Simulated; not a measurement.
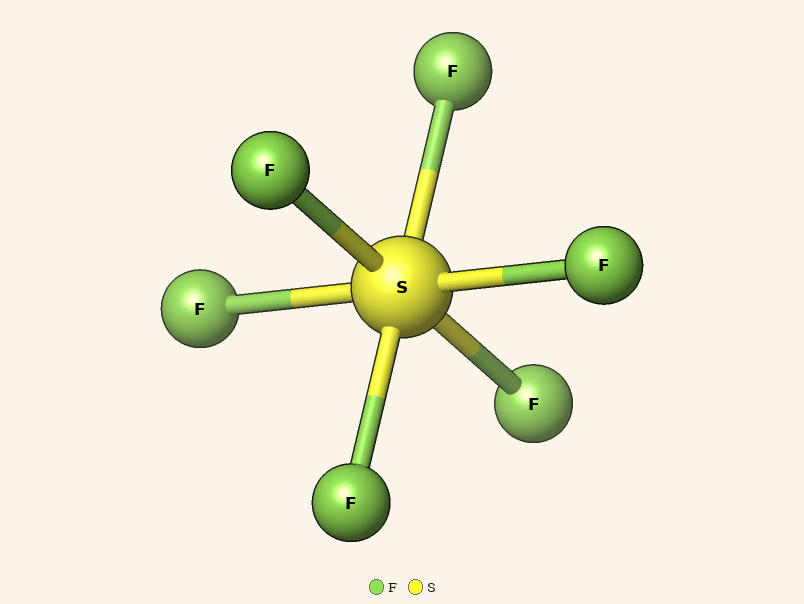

The picture shows the input geometry.

The calculation was set up as follows.

```yaml
crystal:
  periodic: [false, false, false]
  atoms:
    - {symbol: F, position_ang: [-0.566043, -1.308394, 0.646139]}
    - {symbol: S, position_ang: [-0.000000, 0.000004, -0.000000]}
    - {symbol: F, position_ang: [1.164639, 0.012533, 1.045590]}
    - {symbol: F, position_ang: [-1.164597, -0.012545, -1.045637]}
    - {symbol: F, position_ang: [0.565994, 1.308430, -0.646119]}
    - {symbol: F, position_ang: [-0.879255, 0.858880, 0.969041]}
    - {symbol: F, position_ang: [0.879262, -0.858899, -0.969014]}
basis:
  gaussian: {orbitals: "6-31G*"}
magnetization: {spin_polarized: true, initial_magnetization: 0}
hamiltonian: {xc: {name: BLYP}, dispersion: d4}
md: {timestep: 1 fs, n_steps: 20, ensemble: nve, temperature: 300, initial_velocities: maxwell_boltzmann, seed: 930}
```

Command:

```sh
dft run in.yaml --threads 4 --pin off --events-out ev --progress --plain --max-ram 10444MiB
```

Output (its end):

```
mean field -27130.80206391 eV, -997.0385859304 hartree, gradient 1.9e-5 eV, S^2 0.000000; 1 other end points of the search recorded, 0 dependent functions left out
the calculation of the forces begins
reference -27130.80224841 eV, -997.0385927108 hartree; 35, 35 occupied and 74, 74 virtual orbitals, 978 factors
md step    20: t =    20.00 fs  T =   378.7 K  F+E_penalty+E_count = -27131.14633794 eV  E_kin = 0.244730 eV  conserved = -27130.90160805 eV  (32 SCF iters)
Total energy: -27131.14652244 eV, -997.0512445481 hartree
Atom 0 at    -0.610160    -1.431106     0.654752 Å, force     0.674380     1.598049    -0.154840 eV/Å
Atom 1 at     0.007256     0.011011     0.001298 Å, force    -0.495320    -0.418701     0.168064 eV/Å
Atom 2 at     1.268827     0.063681     1.101742 Å, force    -1.197713    -0.326875    -0.708368 eV/Å
Atom 3 at    -1.239089    -0.023627    -1.111668 Å, force     0.921111     0.398589     0.767025 eV/Å
Atom 4 at     0.651734     1.411654    -0.686144 Å, force    -0.924248    -1.303967     0.515133 eV/Å
Atom 5 at    -0.990062     0.921142     1.070971 Å, force     1.409686    -1.047328    -1.366380 eV/Å
Atom 6 at     0.906504    -0.960313    -1.031844 Å, force    -0.387897     1.100233     0.779365 eV/Å
Dipole moment:     0.027840     0.022507    -0.010046 e Å
```

The calculation finished and met its thresholds.

Timing: a run of the calculation behind this (7 atoms in its input) took 45 s of wall time on 4 threads of Intel Xeon at 2.7 GHz. The host was shared, so the time is rough. The program was a development build.
